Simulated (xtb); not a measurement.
# C4H3S (SMILES [CH2]C#CC=S): GFN0-xTB

Aim: the vertical doublet–quartet gap of C4H3S at GFN0-xTB, from 2 runs. 

Program for the calculation: xtb 6.7.1.

12 further runs of the same task are left out: 12 set aside as unsound or not needed.

### 1 The system as given

C4H3S has 8 atoms, charge 0, and is taken as a doublet. SMILES: `[CH2]C#CC=S`. Geometry: relaxed at GFN2-xTB.

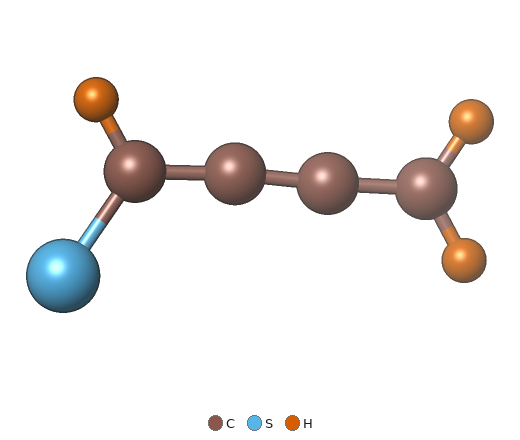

The structure, seen from a chosen angle (carbon brown, sulfur blue, hydrogen orange).

### 2 Energy and gradient at GFN0-xTB

input.inp

```
$chrg 0
$spin 1
$end
```

start.xyz

```xyz
8

C      0.00459     1.79213     0.87233
C      0.03244     0.60841     0.28856
C      0.12176    -0.50659    -0.26336
C      0.11076    -1.70875    -0.85151
S     -1.28627    -2.63542    -1.05703
H      0.90113     2.37633     0.99885
H     -0.91998     2.21041     1.23374
H      1.03557    -2.13652    -1.22159
```

The run is started by

```sh
$ xtb start.xyz --gfn 0 --grad -I input.inp --json > start.out 2> xtb.err
```

Log:

```text
* xtb version 6.7.1
[...]
          :  # basis functions                  32          :
[...]
          :  # electrons                        25          :
[...]
 Zeroth order Hamiltonian       ...        0 min,  0.000 sec ( 12.008%)
[...]
         ::                     SUMMARY                     ::
         :::::::::::::::::::::::::::::::::::::::::::::::::::::
         :: total energy             -13.235004622559 Eh    ::
         :: gradient norm              0.037747192536 Eh/a0 ::
         :: HOMO-LUMO gap              2.364518115123 eV    ::
         ::.................................................::
         :: H0 energy                -13.474305929253 Eh    ::
         :: repulsion energy           0.253380851279 Eh    ::
         :: electrostat energy        -0.012063134672 Eh    ::
         :: -> Gsolv                   0.000000000000 Eh    ::
         ::    -> Gsasa                0.000000000000 Eh    ::
         ::    -> Gshift               0.000000000000 Eh    ::
         :: dispersion energy         -0.002016409913 Eh    ::
         :: short-range corr.          0.000000000000 Eh    ::
         :: add. restraining           0.000000000000 Eh    ::
         :: total charge               0.000000000000 e     ::
         :::::::::::::::::::::::::::::::::::::::::::::::::::::
[...]
        13        1.0002           -0.3850977             -10.4790 (HOMO)
        14                         -0.2982033              -8.1145 (LUMO)
[...]
     #   Z          covCN         q      C6AA      α(0)
     1   6 C        2.834    -0.296    38.196    10.096
     2   6 C        1.963     0.013    31.259     9.018
     3   6 C        2.041    -0.054    33.017     9.270
     4   6 C        2.882    -0.033    30.393     9.009
     5  16 S        1.053    -0.070   141.816    20.145
     6   1 H        0.926     0.163     1.308     1.788
     7   1 H        0.926     0.165     1.292     1.778
     8   1 H        0.925     0.112     1.683     2.029
[...]
     #   Z sym  total        # sym  WBO       # sym  WBO       # sym  WBO
 ---------------------------------------------------------------------------
     1   6 C    3.885 --     2 C    1.629     7 H    0.961     6 H    0.961
                             5 S    0.132     4 C    0.105
     2   6 C    3.958 --     3 C    2.198     1 C    1.629
     3   6 C    3.901 --     2 C    2.198     4 C    1.432     5 S    0.114
     4   6 C    3.954 --     5 S    1.452     3 C    1.432     8 H    0.947
                             1 C    0.105
     5  16 S    1.802 --     4 C    1.452     1 C    0.132     3 C    0.114
     6   1 H    0.989 --     1 C    0.961
     7   1 H    0.988 --     1 C    0.961
     8   1 H    0.991 --     4 C    0.947
 ---------------------------------------------------------------------------
[...]
          | TOTAL ENERGY              -13.235004622559 Eh   |
          | GRADIENT NORM               0.037747192536 Eh/α |
          | HOMO-LUMO GAP               2.364518115123 eV   |
           -------------------------------------------------
[...]
```

Standard error:

```text
normal termination of xtb
```

Wall time 0.034 s (1 thread of Intel Xeon Platinum 8259CL at 2.50GHz (Skylake/Cascade Lake), shared host).

### 3 The quartet at the same level

.CHRG

```
0
```

.UHF

```
3
```

input.xyz

```xyz
8

C      0.00459000     1.79213000     0.87233000
C      0.03244000     0.60841000     0.28856000
C      0.12176000    -0.50659000    -0.26336000
C      0.11076000    -1.70875000    -0.85151000
S     -1.28627000    -2.63542000    -1.05703000
H      0.90113000     2.37633000     0.99885000
H     -0.91998000     2.21041000     1.23374000
H      1.03557000    -2.13652000    -1.22159000
```

The run is started by

```sh
$ xtb input.xyz --grad --gfn 0 > out.txt
```

Log, shortened:

```text
* xtb version 6.7.1
[...]
          :  # basis functions                  32          :
[...]
          :  # electrons                        25          :
[...]
 Zeroth order Hamiltonian       ...        0 min,  0.000 sec ( 11.947%)
[...]
         ::                     SUMMARY                     ::
         :::::::::::::::::::::::::::::::::::::::::::::::::::::
         :: total energy             -13.131907286100 Eh    ::
         :: gradient norm              0.150605496031 Eh/a0 ::
         :: HOMO-LUMO gap              1.817062260125 eV    ::
         ::.................................................::
         :: H0 energy                -13.371208592795 Eh    ::
         :: repulsion energy           0.253380851279 Eh    ::
         :: electrostat energy        -0.012063134672 Eh    ::
         :: -> Gsolv                   0.000000000000 Eh    ::
         ::    -> Gsasa                0.000000000000 Eh    ::
         ::    -> Gshift               0.000000000000 Eh    ::
         :: dispersion energy         -0.002016409913 Eh    ::
         :: short-range corr.          0.000000000000 Eh    ::
         :: add. restraining           0.000000000000 Eh    ::
         :: total charge               0.000000000000 e     ::
         :::::::::::::::::::::::::::::::::::::::::::::::::::::
[...]
        14        1.0000           -0.2982033              -8.1145 (HOMO)
        15                         -0.2314275              -6.2975 (LUMO)
[...]
          | TOTAL ENERGY              -13.131907286100 Eh   |
          | GRADIENT NORM               0.150605496031 Eh/α |
          | HOMO-LUMO GAP               1.817062260125 eV   |
           -------------------------------------------------
[...]
```

Standard error:

```text
normal termination of xtb
```

Wall time 0.034 s (1 thread of Intel Xeon Platinum 8259CL at 2.50GHz (Skylake/Cascade Lake), shared host).

### 4 Summary of results

Level: GFN0-xTB.

| quantity | value |
| --- | --- |
| doublet: total energy | -13.23500 Eh |
| doublet: dipole moment | 6.35 D |
| doublet: HOMO energy (partly filled) | -10.48 eV |
| doublet: LUMO energy | -8.11 eV |
| doublet: dispersion energy | -5.29 kJ/mol |
| doublet: largest force on an atom | 1.365 eV/Å |
| doublet: mean polarisability (D4 model) | 63.1 bohr³ |
| quartet: total energy | -13.13191 Eh |
| quartet: dipole moment | 5.21 D |
| quartet: HOMO energy (partly filled) | -8.11 eV |
| quartet: LUMO energy | -6.30 eV |
| quartet: dispersion energy | -5.29 kJ/mol |
| quartet: largest force on an atom | 4.721 eV/Å |
| quartet: mean polarisability (D4 model) | 63.1 bohr³ |
| vertical energy of the quartet above the doublet | 2.805 eV |

What this shows: The method runs without spin polarisation, so open shells lack the exchange term that lowers high spin: such gaps come out too high and can have the wrong sign. The largest force (doublet) is 1.36 eV/Å: the shape isn't a stationary point for this species at this level. At this shape the quartet lies 2.81 eV (271 kJ/mol) above the doublet.
